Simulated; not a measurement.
```xyz
15

Al    0.0124   -0.0108   -2.5487
N     0.0339   -0.0504   -0.5367
C     1.0505    0.5243    0.1468
C     1.0477    0.5958    1.5419
C    -0.0366    0.0531    2.2465
C    -1.0807   -0.5508    1.5306
C    -1.0102   -0.5873    0.1361
H     1.8753    0.9135   -0.4705
H     1.8910    1.0702    2.0625
H    -0.0658    0.0962    3.3458
H    -1.9451   -0.9963    2.0422
H    -1.7831   -1.0624   -0.4880
Cl    2.0997    0.0237   -3.0185
Cl   -1.0426    1.7915   -2.9764
Cl   -1.0464   -1.8105   -3.0135
```

Geometry: PBE-D4/def2-SVP.

Theory: RKS PBE0-D4/def2-TZVP.

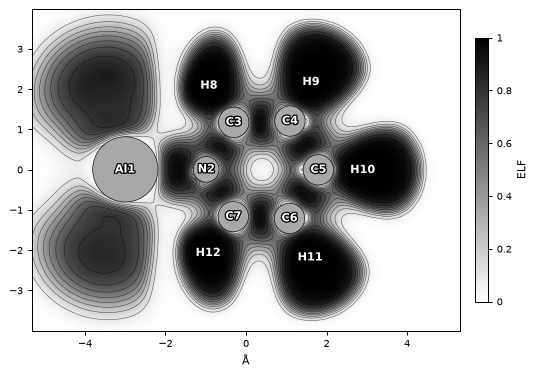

C$_{5}$H$_{5}$AlCl$_{3}$N. ELF on the plane of atoms C5, C4 and H9. Grey discs cover the atomic cores.

> Read the bonding off the picture.

- The plane passes through Al, N, C and H nuclei.
- C–N (1.35 Å): the ELF peaks at about 0.90 between the atoms; a covalent bond.
- C–C (1.40 Å): the ELF peaks at about 0.95 between the atoms (localised, covalent bonding).
- Al–N (2.01 Å): the ELF peaks at about 0.95 in the valence shell of N, 0.8 Å from its nucleus, and is about 0.80 at the midpoint.
- C–H (1.10 Å): the ELF climbs to about 1 towards the hydrogen, as it does in any bond to H; a covalent bond by its length.
- The ELF also peaks beside Cl15 and Cl13, away from the bonds: lone-pair regions.

Time and hardware: the PBE0-D4/def2-TZVP single point behind this (15 atoms in its input) took 3.7 s (wall time) on one NVIDIA H100 GPU, with 2 threads of AMD EPYC 7R13. Launch command: `dft run in.yaml --threads 2 --pin off --events-out ev --progress --plain --max-ram 32768MiB --backend cuda --devices 0, --max-vram 18GiB`. The host and GPU were shared with other jobs. The program was a development build.
